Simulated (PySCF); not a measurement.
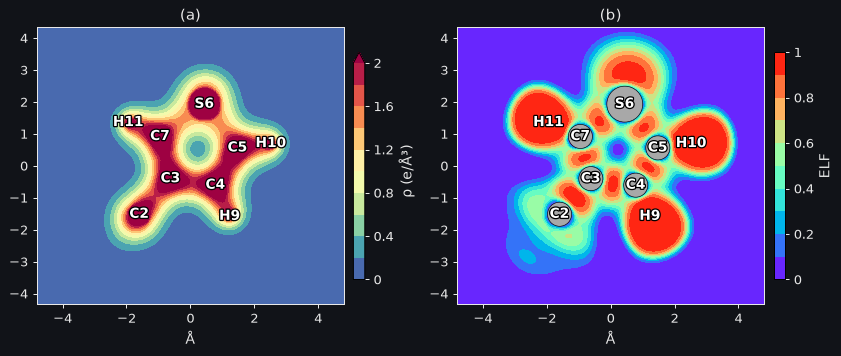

C5H4OS (SMILES O=Cc1ccsc1). (a) total electron density; (b) ELF on the plane of atoms C4, C5 and H10. Grey discs cover the atomic cores in the ELF map.

Geometry: GFN2-xTB; a saddle point, not a minimum.

Theory: PBE0/pcSseg-1, SCF density, gas phase, non-relativistic (PySCF).

```xyz
11

O     2.5235    0.0776    1.0891
C     1.8591   -0.2205    0.1393
C     0.4171    0.0797   -0.0313
C    -0.6130   -0.7817    0.4335
C    -1.8510   -0.3039    0.1538
S    -1.7966    1.1976   -0.6759
C    -0.0786    1.1857   -0.6487
H     2.2953   -0.7829   -0.7147
H    -0.4238   -1.7041    0.9517
H    -2.7987   -0.7458    0.3884
H     0.4666    1.9984   -1.0852
```

Interpret the plot.

- Atoms in the plane: C, S and H.
- C–C (1.36 Å): the density is about 2.2 e/Å³ at the midpoint; the ELF peaks at about 0.95 between the atoms; localised, covalent bonding.
- C–S (1.72 Å): the density is about 1.5 e/Å³ at the midpoint; the ELF peaks at about 0.90 between the atoms, as expected for a covalent bond.
- C–H (1.07 Å): ρ is about 2.1 e/Å³ halfway; the ELF climbs to about 1 towards the hydrogen, as it does in any bond to H: an ordinary covalent bond to hydrogen.
- C–C (1.42 Å): ρ at the midpoint is about 1.9 e/Å³; the ELF peaks at about 0.95 between the atoms (localised, covalent bonding).
- C–C (1.48 Å): ρ at the midpoint is about 1.8 e/Å³; the ELF peaks at about 0.95 between the atoms (localised, covalent bonding).
- The ELF also peaks beside S6, away from the bonds: lone-pair regions.

The PBE0/pcSseg-1 NMR shielding run behind this (11 atoms in its input) took 13 s (wall time) on one thread of Intel Xeon 6975P-C, with a peak memory of 0.72 GiB. The host was shared, so the time is rough.
